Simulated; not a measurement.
## Single-point calculation, with input and output: RbLuSe2

- system: RbLuSe2 (R-3m, 4 atoms in the cell)
- method: DFT PBE, scalar-relativistic, plane waves, PAW, no spin polarisation

The structure was built on a prototype by a generator; it need not be a known phase.

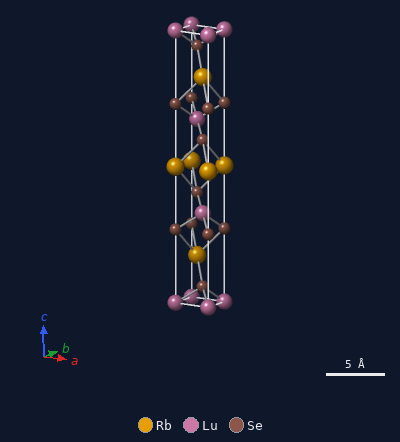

Figure 1. The input geometry (ball-and-stick view of the cell 3 times as large as that of the calculation, set on its symmetry axes, seen slightly off an axis).

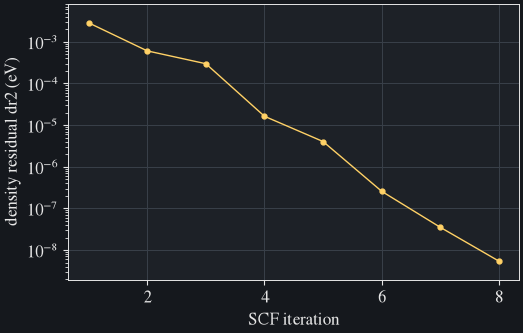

Figure 2. Convergence of the self-consistent field: density residual dr2 against the SCF iteration. The residual falls at every step.

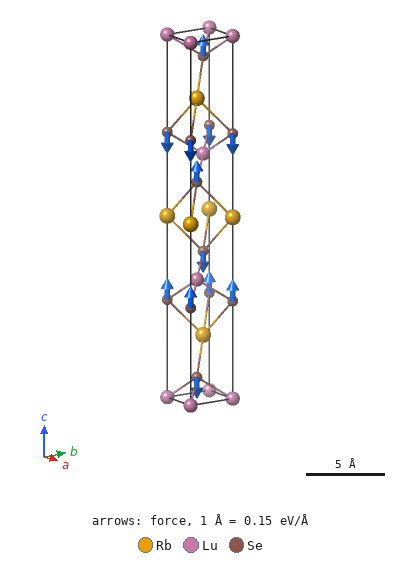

Figure 3. Forces on the atoms as blue arrows (ball-and-stick view of the cell 3 times as large as that of the calculation, set on its symmetry axes, seen slightly off an axis). The largest act on Se3, Se4 (0.22 eV/Å). Atoms are counted from 1 in the order of the input and aren't labelled in the picture. The geometry is not a stationary point of this energy.

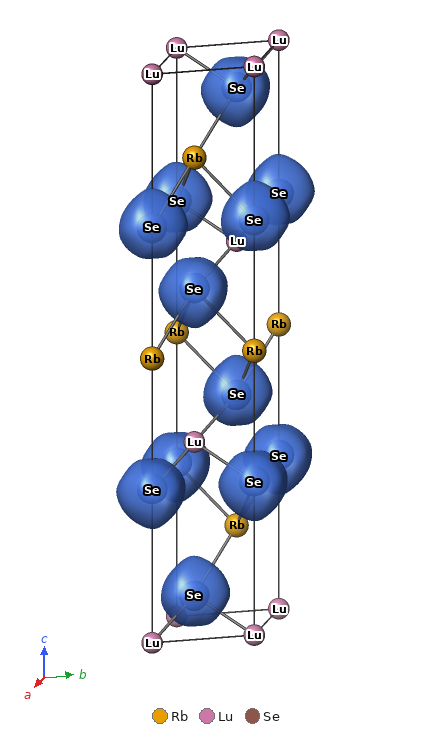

Figure 4. Isosurface of the ELF at 0.7 (blue), seen slightly off an axis. Core shells and regions of very low density are left out. Sticks mark near contacts. The outline is the cell set on symmetry axes. Profiles from the grid: Lu–Se (2.92 Å): the ELF is about 0.40 at the midpoint, which marks a largely ionic contact. In a PAW calculation such maps are meaningful between the atoms, not at the nuclei.

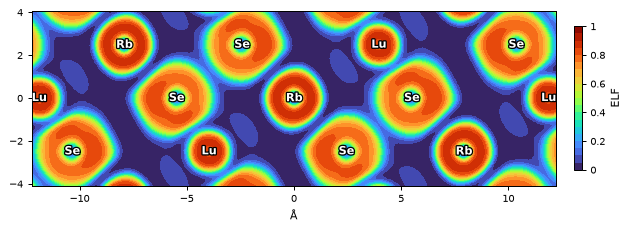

Figure 5. ELF on the (110) plane of the conventional cell. The section cuts through Rb, Lu and Se sites. The strong features right at Rb and Lu lie inside the PAW spheres (semicore, d or f shells) and say nothing about bonding.

The input that produced these results follows, with the program's output.

The input:
```yaml
crystal:
  lattice:
    - [2.153906662, 1.2435585911, 7.9183352648]
    - [-2.153906662, 1.2435585911, 7.9183352648]
    - [0.0, -2.4871171823, 7.9183352648]
  atoms:
    - { symbol: Rb, position: [0.5, 0.5, 0.5] }
    - { symbol: Lu, position: [0.0, 0.0, 0.0] }
    - { symbol: Se, position: [0.2691517632, 0.2691517632, 0.2691517632] }
    - { symbol: Se, position: [0.7308482368, 0.7308482368, 0.7308482368] }
basis:
  ecutwfc: 420
kpoints:
  mp_grid: { grid: [9, 9, 9] }
hamiltonian:
  xc: pbe
scf:
  occupations: { method: gaussian, width: 0.05 }
output:
  forces: true
  stress: true
  eigenvalues: true
  write_density: true
  write_potential: true
  elf: true
  volumetric_format: npy
```

Launch command:
```bash
dft run input.yaml --threads 4 --pin off --max-ram 10240MiB --backend cpu --events-out ev --progress --plain --runs-dir out
```

Output:
```
basis.fft_grid_basis auto: the FFT boxes are laid along the combinations [[1, -1, 0], [0, 1, 0], [0, -1, 1]] of the cell's own vectors, 4.308, 8.300 and 4.308 Å long. The dense box has 30×60×30 points. Along the cell's own vectors, as sized, it would have 60×60×60, 4.00 times as many. Of the 12 symmetry operations that the crystal satisfies within crystal.symmetry.tolerance (time reversal apart; of a slab, those that keep its plane) the dense box along the cell's own vectors carries 12, and the one as laid loses 8 of those. basis.fft_grid_basis: typed keeps the cell's own vectors: state it where this run's energies or levels are differenced outside the engine with another run's, or held beside a run that keeps those vectors. Those combinations have planes normal to reciprocal vector 3, as the cell's own vectors have. Each planar average written beside output.write_density, output.write_potential has a row for each plane of the box: 30. The volumetric files lie along those combinations, not along the cell's own vectors: a cube or XSF file states them, and fields.json those of NumPy files.
Engine: dft, x86_64-unknown-linux-gnu
Pseudopotentials: kind: paw
Pseudopotential: Rb, paw, valence charge 9, recommended cutoff 420 eV (normal), Rb.paw
Pseudopotential: Lu, paw, valence charge 25, recommended cutoff 420 eV (normal), Lu.paw
Pseudopotential: Se, paw, valence charge 16, recommended cutoff 420 eV (normal), Se.paw
Functional definition: PBE
  parameter kappa = 0.804
  parameter beta = 0.06672455060314922
  exchange = pbe_x(kappa = kappa, mu = beta*pi^2/3)
  correlation = pbe_c(beta = beta)
Crystal: 4 atoms, lattice volume = 127.256 Å³
Basis set: ecut = 420 eV, 2475 PW (Γ), FFT grids on a1−a2, a2, −a2+a3, exchange–correlation on 60×120×60 points (8 copies of the dense FFT grid, shifted against one another)
Bands: 40, of which v1, the nominal top of the filled ones, is band 33 counted from 1 (32 counted from 0)
Symmetry: 12 space group operations
Space group: R-3m (ITA 166), of the structure as read, at distance tolerance 5.0e-5 Å
k-points: 85 of 729
Non-local potential: Rb, projectors of the file, l = 0: 3, l = 1: 2, l = 2: 2
Non-local potential: Lu, projectors of the file, l = 0: 3, l = 1: 2, l = 2: 2, l = 3: 3
Non-local potential: Se, projectors of the file, l = 0: 2, l = 1: 2, l = 2: 3, l = 3: 1
PAW form: soft (Blöchl's): semilocal exchange-correlation on the pseudo side does not see the compensation charge
PAW one-centre angular grid: Rb, 110 points (default); XC on 64 Gauss nodes
PAW one-centre angular grid: Lu, 590 points (default); XC on 64 Gauss nodes
PAW one-centre angular grid: Se, 590 points (default); XC on 64 Gauss nodes
Initial density: superposition of atomic densities (neutral atoms: chi_scale 0, normalization atom), corrected by the library's trained network
Initial wavefunctions: pseudopotential atomic-orbital guess
Functional: x = pbe(κ = 0.804, μ = 0.2195149727645171), c = pbe(β = 0.06672455060314922)
SCF iter   1: F=—  HF=-28944.591110 eV  |F-HF|=—  |Δ(HF+E_count)|=         —  Δρ=1.14e-3  dr2=2.86e-3  ethr=1.77e-3  ⟨swp⟩=7.9  Hψ=15055  notcnv=0  defer=9
preconditioner: auto → Resta (q_TF=auto, 2.446 Å⁻¹)  ε∞=5.1  [insulator: Δε(μ)=2.170 eV  Ē_g=9.789 eV  σ=0.050 eV  W_gap=1.00  n_scr=30 (ndim 8)  ℏωp=19.8 eV  f_vac=0.117  D(μ)=0.00/eV (n_scr^D=0)  ε∞_Penn≈5.1]
SCF iter   2: F=—  HF=-28944.588366 eV  |F-HF|=—  |Δ(HF+E_count)|=   2.74e-3  Δρ=7.49e-4  dr2=6.06e-4  ethr=4.33e-6  ⟨swp⟩=3.0  Hψ=9993  notcnv=0  defer=126
SCF iter   3: F=—  HF=-28944.587319 eV  |F-HF|=—  |Δ(HF+E_count)|=   1.05e-3  Δρ=3.85e-4  dr2=2.98e-4  ethr=9.18e-7  ⟨swp⟩=3.0  Hψ=7611  notcnv=0  defer=126
SCF iter   4: F=—  HF=-28944.587324 eV  |F-HF|=—  |Δ(HF+E_count)|=   4.68e-6  Δρ=1.25e-4  dr2=1.63e-5  ethr=4.51e-7  ⟨swp⟩=2.0  Hψ=6003  notcnv=0  defer=126
SCF iter   5: F=—  HF=-28944.587315 eV  |F-HF|=—  |Δ(HF+E_count)|=   9.38e-6  Δρ=6.02e-5  dr2=4.03e-6  ethr=2.46e-8  ⟨swp⟩=3.0  Hψ=7613  notcnv=0  defer=126
SCF iter   6: F=—  HF=-28944.587317 eV  |F-HF|=—  |Δ(HF+E_count)|=   2.49e-6  Δρ=1.65e-5  dr2=2.57e-7  ethr=6.10e-9  ⟨swp⟩=2.0  Hψ=6006  notcnv=0  defer=126
SCF iter   7: F=—  HF=-28944.587317 eV  |F-HF|=—  |Δ(HF+E_count)|=   2.54e-7  Δρ=4.47e-6  dr2=3.51e-8  ethr=1.52e-10  ⟨swp⟩=19.6  Hψ=42963  notcnv=0
SCF iter   8: F=-28944.587317 eV  HF=-28944.587317 eV  |F-HF|=4.45e-8  |Δ(HF+E_count)|=   3.47e-8  Δρ=1.96e-6  dr2=5.41e-9  ethr=5.32e-11  ⟨swp⟩=11.3  Hψ=30823  notcnv=0
SCF 1 converged in 8 iterations: F = -28944.587317 eV  dr2 = 5.41e-9
  greatest PAW one-centre occupation: 1.000 electrons in one spin orbital (limit 2), on the Se atom at site 3 (counted from 0), in its partial waves of l = 2
SCF converged after 8 iterations
Free energy (F): -28944.587317 eV
Harris-Foulkes:  -28944.587317 eV  (|F-HF|=4.45e-8)
Internal energy: -28944.587317 eV  (E = F + TS)
E sigma→0 (E₀):  -28944.587317 eV
Fermi energy:    7.897048 eV
--- Per-component energies (eV) ---
  E_band       = -978.962144
  E_kinetic    = 845.437244
  E_local      = -15437.436317  (includes V_loc(G=0)·N_el)
  E_nonlocal   = -443.342771
  E_hartree    = 6945.772578
  E_xc         = -557.955180
  E_vxc        = -592.522692  (∫ρ·V_xc dr)
  E_paw        = -13813.154614  (= ΣΔE_a)
  E_vpaw       = 757.354450  (= ΣTr[D̂ρ^β])
  E_aug_tail   = -0.001151  (compensation charges beyond the density's cutoff)
  E_ewald      = -6483.907106
  E_smearing   = -0.000000  (= −TS)
  E_closure    = -0.000000  (closes the sum)
  Σ components = -28944.587317   (vs F -28944.587317, Δ=0.00e0)
--- Forces (eV/Å), atoms counted from 1 ---
  atom   1  Rb     0.00000000     0.00000000     0.00000000
  atom   2  Lu     0.00000000     0.00000000     0.00000000
  atom   3  Se    -0.00000000    -0.00000000     0.21698601
  atom   4  Se    -0.00000000     0.00000000    -0.21698601
  max |Σ_I F_I| component: 8.67e-19 eV/Å
--- Stress (GPa, compression-positive) ---
       -2.875312       0.000000       0.000000
        0.000000      -2.875312      -0.000000
        0.000000      -0.000000      -1.096129
  P = ⅓ Tr σ = -2.2823 GPa (-22.823 kbar)
--- Band table (eV; the first three rows and the last of 85) ---
  k-point 0: bands = ["-48.9691", "-39.0926", "-39.0926", "-39.0926", "-39.0926", "-39.0851", "-39.0851", "-39.0849", "-39.0849", "-39.0805", "-39.0805", "-19.6539", "-19.5710", "-19.5710", "-19.4115", "-4.9177", "-4.5772", "-3.4243", "-3.4243", "-3.1302", "2.3141", "2.3141", "2.3170", "2.3297", "2.3297", "2.3350", "2.3584", "3.8607", "5.3025", "5.3025", "6.6482", "6.7987", "6.7987", "9.2755", "10.0497", "10.0610", "10.0610", "11.5546", "11.9805", "11.9805"]
  k-point 1: bands = ["-48.9691", "-39.0926", "-39.0926", "-39.0926", "-39.0925", "-39.0851", "-39.0851", "-39.0849", "-39.0849", "-39.0805", "-39.0805", "-19.6528", "-19.5764", "-19.5722", "-19.4088", "-4.8725", "-4.5497", "-3.4530", "-3.4339", "-3.1604", "2.3147", "2.3158", "2.3172", "2.3275", "2.3296", "2.3363", "2.3558", "3.9723", "5.1647", "5.3325", "6.2164", "6.6508", "6.6582", "9.7018", "10.0342", "10.2841", "10.3376", "11.3405", "12.0182", "12.5502"]
  k-point 2: bands = ["-48.9689", "-39.0926", "-39.0926", "-39.0926", "-39.0925", "-39.0851", "-39.0851", "-39.0849", "-39.0849", "-39.0805", "-39.0805", "-19.6500", "-19.5902", "-19.5752", "-19.4017", "-4.7498", "-4.4924", "-3.5142", "-3.4580", "-3.2334", "2.3171", "2.3179", "2.3198", "2.3232", "2.3296", "2.3398", "2.3499", "4.1760", "4.8884", "5.3924", "5.4075", "6.3385", "6.5605", "9.6254", "10.4702", "10.7509", "11.0238", "11.5563", "12.1779", "12.2233"]
  k-point 84: bands = ["-48.9691", "-39.0926", "-39.0926", "-39.0926", "-39.0925", "-39.0851", "-39.0851", "-39.0849", "-39.0849", "-39.0805", "-39.0805", "-19.6531", "-19.5764", "-19.5722", "-19.4084", "-5.0158", "-4.3106", "-3.4383", "-3.4339", "-3.2858", "2.3146", "2.3157", "2.3162", "2.3277", "2.3295", "2.3327", "2.3558", "4.2560", "5.0151", "5.3662", "6.1613", "6.2999", "6.5835", "9.7788", "10.2424", "10.3079", "10.8995", "11.4385", "12.0145", "12.3422"]
```

Results in brief:

| quantity | value |
| --- | --- |
| outcome | converged |
| space group (tolerance 0.01 Å) | R-3m (166) |
| electrons treated | 66 |
| free energy | −28944.5873 eV |
| Fermi energy | 7.897 eV |
| gap on the k-point mesh | 2.20 eV |
| pressure | −2.28 GPa |
| largest force (length of the vector) | 0.217 eV/Å |
| hardware | 4 threads of Intel Xeon @ 2.50GHz (Skylake/Cascade Lake), 16 GiB of memory available, shared host |
| wall time | 10 s (CPU time 39 s) |
| peak memory | 0.74 GiB |
